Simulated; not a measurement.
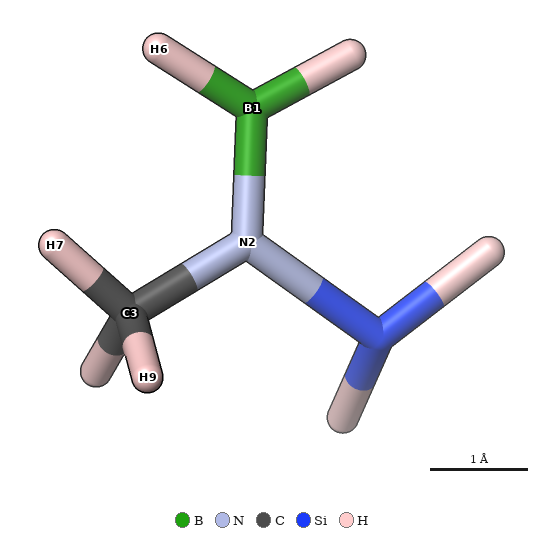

**Figure 1.** The input geometry (stick view, seen at a tilt; atoms are numbered from 1 in the order of the input). Bond lengths as drawn: B–H 1.20 Å, B–N 1.40 Å, C–H 1.09 Å, C–N 1.46 Å, H–Si 1.48 to 1.49 Å and N–Si 1.75 Å.

## Geometry relaxation, with input and output: CH$_{7}$BNSi (part 1 of 2)

System: CH$_{7}$BNSi, multiplicity 2.
Method: PBE0/def2-SVP, UKS.

Figures and captions count atoms from 1; the log counts them from 0 in places.

**What the program printed**
```
The last accepted step is kept in runs//last_step.txt (removed where the run ends without a failure and the disk answers)
Functional definition: PBE0
  name "PBE0"
  parameter a = 0.25
  parameter kappa = 0.804
  parameter beta = 0.06672455060314922
  exchange = (1 - a)*pbe_x(kappa = kappa, mu = beta*pi^2/3) + a*exact_x
  correlation = pbe_c(beta = beta)
1049 factors; integrals over basis functions are off by at most 6.2e-4 eV
mean field evaluation 1: about -11177.3091 eV, gradient 3.1e1 eV
mean field evaluation 2: about -11170.2146 eV, gradient 4.9e1 eV
mean field evaluation 4: about -11182.0864 eV, gradient 2.3e0 eV
mean field evaluation 8: about -11182.1410 eV, gradient 7.9e-2 eV
mean field evaluation 16: about -11182.1411 eV, gradient 1.3e-4 eV
mean field -11182.14107979 eV, -410.9361051548 hartree, gradient 4.3e-5 eV, S^2 0.751648; 0 other end points of the search recorded, 0 dependent functions left out
the calculation of the forces begins
reference -11182.14110885 eV, -410.9361062226 hartree; 20, 19 occupied and 75, 76 virtual orbitals, 1049 factors
relax step   1: F+E_penalty+E_count = -11182.14107979 eV  Δ(F+E_penalty+E_count) = +0.000e0 eV  max|allowed force component| = 4.483e-1 eV/Å  Δτ_max = 0.0000 Å  (30 SCF iters, accepted)
these checks for a lower state are left out or cut short: starts, cluster_reference, orbital_swaps, neighbouring_geometries, increment
1049 factors; integrals over basis functions are off by at most 6.4e-4 eV
mean field -11182.16055746 eV, -410.9368209460 hartree, gradient 1.8e-5 eV, S^2 0.751678; 0 other end points of the search recorded, 0 dependent functions left out
the calculation of the forces begins
reference -11182.16058647 eV, -410.9368220122 hartree; 20, 19 occupied and 75, 76 virtual orbitals, 1049 factors
relax step   2: F+E_penalty+E_count = -11182.16055746 eV  Δ(F+E_penalty+E_count) = -1.948e-2 eV  max|allowed force component| = 2.246e-1 eV/Å  Δτ_max = 0.0468 Å  (32 SCF iters, accepted)
these checks for a lower state are left out or cut short: starts, cluster_reference, orbital_swaps, neighbouring_geometries, increment
1049 factors; integrals over basis functions are off by at most 6.5e-4 eV
mean field evaluation 32: about -11182.1666 eV, gradient 1.9e-5 eV
mean field -11182.16663270 eV, -410.9370442070 hartree, gradient 1.9e-5 eV, S^2 0.751658; 0 other end points of the search recorded, 0 dependent functions left out
the calculation of the forces begins
reference -11182.16666160 eV, -410.9370452690 hartree; 20, 19 occupied and 75, 76 virtual orbitals, 1049 factors
relax step   3: F+E_penalty+E_count = -11182.16663270 eV  Δ(F+E_penalty+E_count) = -6.075e-3 eV  max|allowed force component| = 7.212e-2 eV/Å  Δτ_max = 0.0505 Å  (32 SCF iters, accepted)
these checks for a lower state are left out or cut short: starts, cluster_reference, orbital_swaps, neighbouring_geometries, increment
1049 factors; integrals over basis functions are off by at most 5.9e-4 eV
mean field -11182.16844418 eV, -410.9371107776 hartree, gradient 9.5e-6 eV, S^2 0.751657; 0 other end points of the search recorded, 0 dependent functions left out
the calculation of the forces begins
reference -11182.16847280 eV, -410.9371118293 hartree; 20, 19 occupied and 75, 76 virtual orbitals, 1049 factors
relax step   4: F+E_penalty+E_count = -11182.16844418 eV  Δ(F+E_penalty+E_count) = -1.811e-3 eV  max|allowed force component| = 4.254e-1 eV/Å  Δτ_max = 0.1948 Å  (32 SCF iters, accepted)
these checks for a lower state are left out or cut short: starts, cluster_reference, orbital_swaps, neighbouring_geometries, increment
1049 factors; integrals over basis functions are off by at most 5.4e-4 eV
mean field -11182.17506460 eV, -410.9373540737 hartree, gradient 2.1e-5 eV, S^2 0.751677; 0 other end points of the search recorded, 0 dependent functions left out
the calculation of the forces begins
reference -11182.17509341 eV, -410.9373551324 hartree; 20, 19 occupied and 75, 76 virtual orbitals, 1049 factors
relax step   5: F+E_penalty+E_count = -11182.17506460 eV  Δ(F+E_penalty+E_count) = -6.620e-3 eV  max|allowed force component| = 3.697e-1 eV/Å  Δτ_max = 0.0926 Å  (33 SCF iters, accepted)
these checks for a lower state are left out or cut short: starts, cluster_reference, orbital_swaps, neighbouring_geometries, increment
1049 factors; integrals over basis functions are off by at most 5.2e-4 eV
mean field -11182.17092206 eV, -410.9372018381 hartree, gradient 2.3e-5 eV, S^2 0.751674; 0 other end points of the search recorded, 0 dependent functions left out
the calculation of the forces begins
reference -11182.17095085 eV, -410.9372028962 hartree; 20, 19 occupied and 75, 76 virtual orbitals, 1049 factors
relax step   6: F+E_penalty+E_count = -11182.17092206 eV  Δ(F+E_penalty+E_count) = +4.143e-3 eV  max|allowed force component| = 2.672e-1 eV/Å  Δτ_max = 0.0821 Å  (32 SCF iters, rejected (line search))
these checks for a lower state are left out or cut short: starts, cluster_reference, orbital_swaps, neighbouring_geometries, increment
1049 factors; integrals over basis functions are off by at most 5.3e-4 eV
mean field -11182.17902786 eV, -410.9374997208 hartree, gradient 2.2e-5 eV, S^2 0.751666; 0 other end points of the search recorded, 0 dependent functions left out
the calculation of the forces begins
reference -11182.17905668 eV, -410.9375007799 hartree; 20, 19 occupied and 75, 76 virtual orbitals, 1049 factors
relax step   7: F+E_penalty+E_count = -11182.17902786 eV  Δ(F+E_penalty+E_count) = -3.963e-3 eV  max|allowed force component| = 2.314e-2 eV/Å  Δτ_max = 0.0276 Å  (28 SCF iters, accepted)
these checks for a lower state are left out or cut short: starts, cluster_reference, orbital_swaps, neighbouring_geometries, increment
1049 factors; integrals over basis functions are off by at most 5.2e-4 eV
mean field evaluation 64: about -11182.1789 eV, gradient 2.1e-3 eV
mean field -11182.17888985 eV, -410.9374946490 hartree, gradient 2.1e-5 eV, S^2 0.751674; 0 other end points of the search recorded, 0 dependent functions left out
the calculation of the forces begins
reference -11182.17891867 eV, -410.9374957082 hartree; 20, 19 occupied and 75, 76 virtual orbitals, 1049 factors
relax step   8: F+E_penalty+E_count = -11182.17888985 eV  Δ(F+E_penalty+E_count) = +1.380e-4 eV  max|allowed force component| = 3.082e-2 eV/Å  Δτ_max = 0.0299 Å  (27 SCF iters, rejected (line search))
these checks for a lower state are left out or cut short: starts, cluster_reference, orbital_swaps, neighbouring_geometries, increment
1049 factors; integrals over basis functions are off by at most 5.2e-4 eV
mean field -11182.17923859 eV, -410.9375074649 hartree, gradient 1.4e-5 eV, S^2 0.751664; 0 other end points of the search recorded, 0 dependent functions left out
the calculation of the forces begins
reference -11182.17926743 eV, -410.9375085247 hartree; 20, 19 occupied and 75, 76 virtual orbitals, 1049 factors
relax step   9: F+E_penalty+E_count = -11182.17923859 eV  Δ(F+E_penalty+E_count) = -2.107e-4 eV  max|allowed force component| = 1.203e-2 eV/Å  Δτ_max = 0.0149 Å  (27 SCF iters, accepted)
these checks for a lower state are left out or cut short: starts, cluster_reference, orbital_swaps, neighbouring_geometries, increment
1049 factors; integrals over basis functions are off by at most 5.1e-4 eV
mean field -11182.17925755 eV, -410.9375081617 hartree, gradient 1.9e-5 eV, S^2 0.751667; 0 other end points of the search recorded, 0 dependent functions left out
the calculation of the forces begins
reference -11182.17928639 eV, -410.9375092216 hartree; 20, 19 occupied and 75, 76 virtual orbitals, 1049 factors
relax step  10: F+E_penalty+E_count = -11182.17925755 eV  Δ(F+E_penalty+E_count) = -1.896e-5 eV  max|allowed force component| = 2.939e-2 eV/Å  Δτ_max = 0.0141 Å  (27 SCF iters, accepted)
these checks for a lower state are left out or cut short: starts, cluster_reference, orbital_swaps, neighbouring_geometries, increment
1049 factors; integrals over basis functions are off by at most 5.1e-4 eV
mean field -11182.17931925 eV, -410.9375104291 hartree, gradient 1.5e-5 eV, S^2 0.751666; 0 other end points of the search recorded, 0 dependent functions left out
the calculation of the forces begins
reference -11182.17934810 eV, -410.9375114893 hartree; 20, 19 occupied and 75, 76 virtual orbitals, 1049 factors
relax step  11: F+E_penalty+E_count = -11182.17931925 eV  Δ(F+E_penalty+E_count) = -6.170e-5 eV  max|allowed force component| = 7.658e-3 eV/Å  Δτ_max = 0.0069 Å  (27 SCF iters, accepted)
1049 factors; integrals over basis functions are off by at most 5.1e-4 eV
mean field evaluation 96: about -11182.1793 eV, gradient 1.3e-2 eV
```

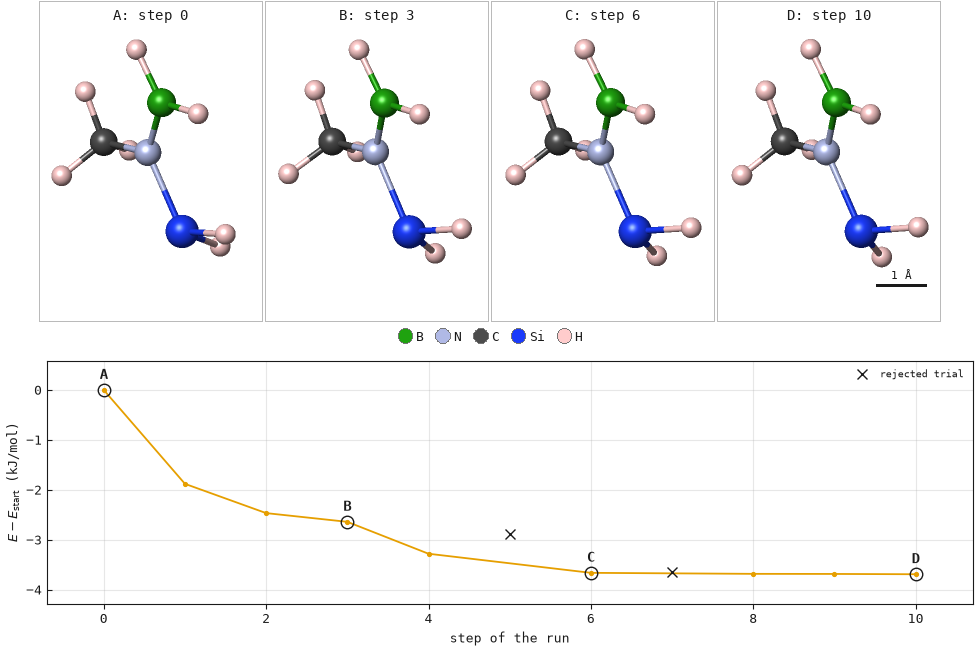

**Figure 2.** Frames of the relaxation (ball-and-stick view, seen at a tilt) above the curves, on which the letters mark them (the first geometry is step 0 here and step 1 in the log).

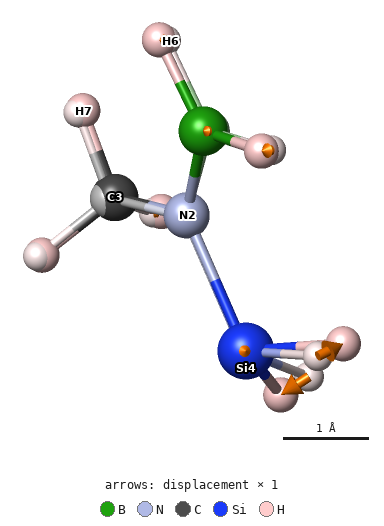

**Figure 3.** Start (faint) and end (solid) with the displacements as orange arrows, at true length (ball-and-stick view, seen at a tilt). The two geometries are laid on each other by the best rigid fit. H11 moves most after the best rigid fit: 0.40 Å. By element the largest moves are H 0.40 Å, Si 0.10 Å, B 0.08 Å, C 0.06 Å, N 0.02 Å. Distances before and after: N2–Si4 1.751 → 1.771 Å, Si4–H10 1.479 → 1.492 Å, B1–H5 1.197 → 1.210 Å, Si4–H11 1.488 → 1.500 Å. After 10 geometry steps the energy has fallen by 3.69 kJ/mol. The largest force component goes from 0.45 to 0.0077 eV/Å. The line search rejected the trial steps at points 5, 7 (counted from 0) and went back. (Atoms are counted from 1 in the order of the input.)

```
mean field -11182.17931925 eV, -410.9375104291 hartree, gradient 1.5e-5 eV, S^2 0.751666; 1 other end points of the search recorded, 0 dependent functions left out
the calculation of the forces begins
reference -11182.17934810 eV, -410.9375114893 hartree; 20, 19 occupied and 75, 76 virtual orbitals, 1049 factors
Total energy: -11182.17934810 eV, -410.9375114893 hartree
Atom 0 at     0.907022     0.778806     1.166778 Å, force    -0.003184     0.001571    -0.001321 eV/Å
Atom 1 at     0.082083     0.154267     0.216238 Å, force     0.003748     0.003908     0.002776 eV/Å
Atom 2 at    -1.358430     0.043179     0.403568 Å, force     0.000423     0.000389     0.001925 eV/Å
Atom 3 at     0.785033    -0.623575    -1.211614 Å, force     0.002862    -0.007658    -0.003393 eV/Å
Atom 4 at     2.102059     0.815380     0.979996 Å, force    -0.000322     0.000311     0.000029 eV/Å
Atom 5 at     0.409056     1.271231     2.155385 Å, force     0.000586    -0.001789     0.000179 eV/Å
Atom 6 at    -1.653528     0.551669     1.331565 Å, force     0.000548    -0.001270    -0.000745 eV/Å
Atom 7 at    -1.908411     0.502174    -0.434660 Å, force    -0.002163     0.001415    -0.001669 eV/Å
Atom 8 at    -1.677313    -1.010485     0.474211 Å, force    -0.000434     0.000114    -0.000967 eV/Å
Atom 9 at     2.135603    -0.047024    -1.476267 Å, force    -0.002779     0.001054    -0.000372 eV/Å
Atom 10 at    -0.143973    -0.414623    -2.370901 Å, force     0.000715     0.001955     0.003558 eV/Å
Dipole moment:    -0.275816    -0.105415    -0.125380 e Å
```

**Trajectory as extended XYZ (Å, eV, eV/Å), 11 frames, from step=1 to step=11**
```
11
Properties=species:S:1:pos:R:3:forces:R:3 step=1 energy=-11182.14108
B     0.8898    0.8336    1.1042    0.0852  -0.0033   0.0655
N     0.0708    0.1363    0.2150   -0.4483  -0.0136   0.1156
C    -1.3626   -0.0095    0.4406    0.2768   0.0286  -0.0119
Si    0.6929   -0.6178   -1.2373    0.1791  -0.2160  -0.2515
H     2.0610    0.9241    0.8727    0.3000   0.0224  -0.0296
H     0.4048    1.3288    2.0834   -0.1143   0.1342   0.2337
H    -1.6434    0.4944    1.3654   -0.0966   0.1370   0.2441
H    -1.9380    0.4280   -0.3816   -0.1697   0.1165  -0.2059
H    -1.6441   -1.0645    0.5209   -0.0935  -0.2454   0.0314
H     2.1502   -0.3832   -1.3249    0.2444   0.0257  -0.0053
H    -0.0022   -0.0492   -2.4241   -0.1631   0.0140  -0.1860
```

Cost: the run behind this (11 atoms in its input) needed 1.8 min of wall time on one thread of AMD EPYC 7R43 (Zen 3). Command: `dft run run.yaml --threads 1 --pin off --max-ram 3480MiB --events-out events.jsonl --progress --plain --runs-dir runs`. The host was shared, so the time is rough. The program was a development build.
